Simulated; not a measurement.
# Electron bands of 1T-SnBr₂ monolayer in an electric field

1T-SnBr₂ monolayer; a = 4.300 Å in the plane. A PBE calculation by the program (a plane-wave cutoff of 420 eV and 18 × 18 × 1 k-points). The field stands at right angles to the layer. Each panel has its zero at its own valence-band top.

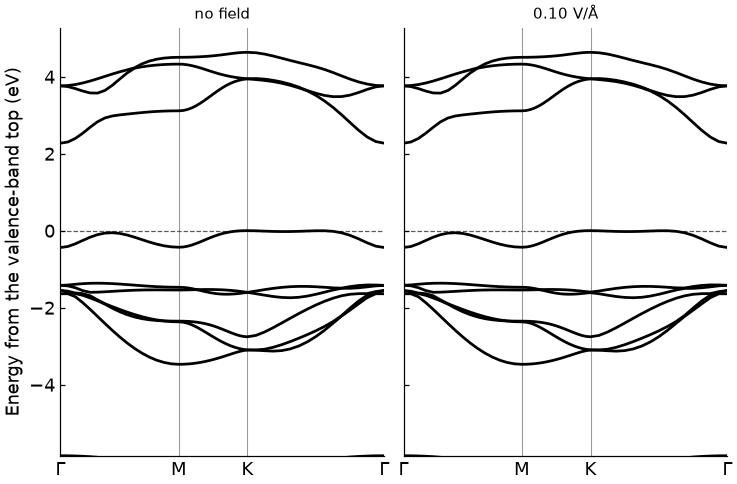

| field | gap on the path (eV) | smallest vertical gap (eV) | valence top | conduction bottom |
| --- | --- | --- | --- | --- |
| no field | 2.27 | 2.71 | K | Γ |
| 0.10 V/Å | 2.27 | 2.71 | K | Γ |

The gap on this path changes by less than 0.01 eV. Gaps from PBE tend to fall short of measured ones, often by a third or more. Spin–orbit coupling is left out.

Wall times of the underlying runs (PBE-D3(BJ), SnBr2, 3 atoms, k-mesh 18×18×1, cutoff 420 eV), all on 4 threads of Intel Xeon Platinum 8488C (Sapphire Rapids), shared host:

| run | wall time |
| --- | --- |
| SCF, bands and DOS | 11 s |
| SCF and bands | 6.8 s |
